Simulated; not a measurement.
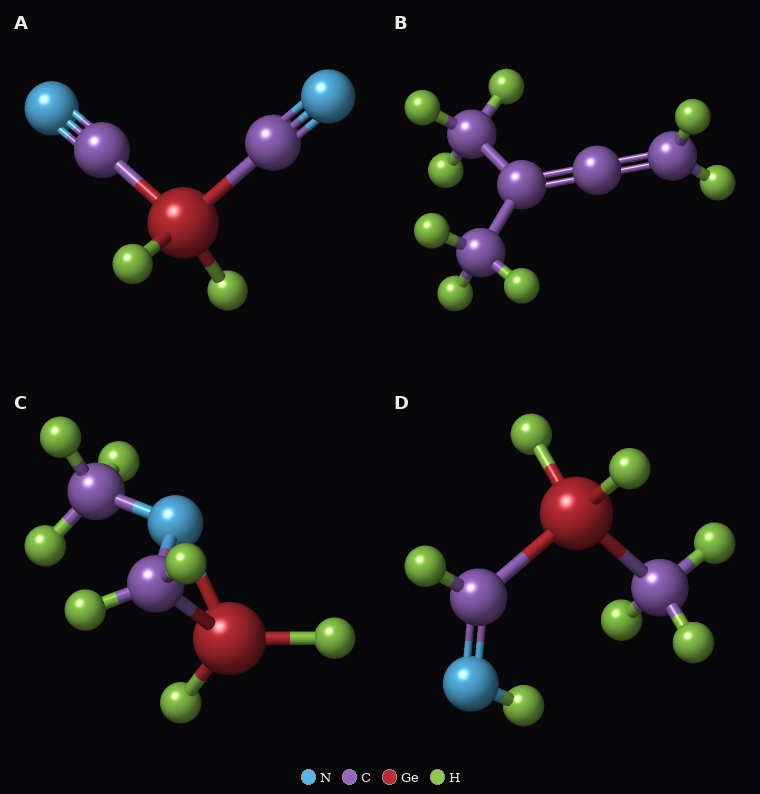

```sh
dft run in.yaml --threads 4 --pin off --events-out ev --progress --plain --max-ram 10444MiB
```

```yaml
crystal:
  periodic: [false, false, false]
  atoms:
    - {symbol: C, position_ang: [-0.869081, 1.178307, 0.069151]}
    - {symbol: N, position_ang: [0.384562, 0.492607, 0.276540]}
    - {symbol: C, position_ang: [0.295251, -0.825963, 0.902510]}
    - {symbol: Ge, position_ang: [1.031002, -0.829953, -0.873843]}
    - {symbol: H, position_ang: [-1.669124, 0.538556, -0.338942]}
    - {symbol: H, position_ang: [-1.229342, 1.584251, 1.022029]}
    - {symbol: H, position_ang: [-0.721776, 2.014674, -0.617353]}
    - {symbol: H, position_ang: [-0.702274, -1.259797, 1.004623]}
    - {symbol: H, position_ang: [0.926755, -0.980870, 1.773973]}
    - {symbol: H, position_ang: [2.518655, -0.730310, -1.183706]}
    - {symbol: H, position_ang: [0.100769, -1.238703, -2.014280]}
basis:
  gaussian: {orbitals: def2-TZVPP}
correlation: {method: ccsd_t}
```

Question: Which picture belongs to the input above?

Answer: C. The file holds C2H7GeN, `C[N]1[CH2][GeH2]1`.

Cost: 4 timed runs behind this (inputs of 7 to 13 atoms) took 15 s to 2.9 min of wall time each, on 4 threads of Arm Neoverse V1 or Intel Xeon Platinum 8488C. Among them: CCSD(T)/def2-TZVPP single point, 2.9 min. The hosts were shared with other jobs. The program was a development build.
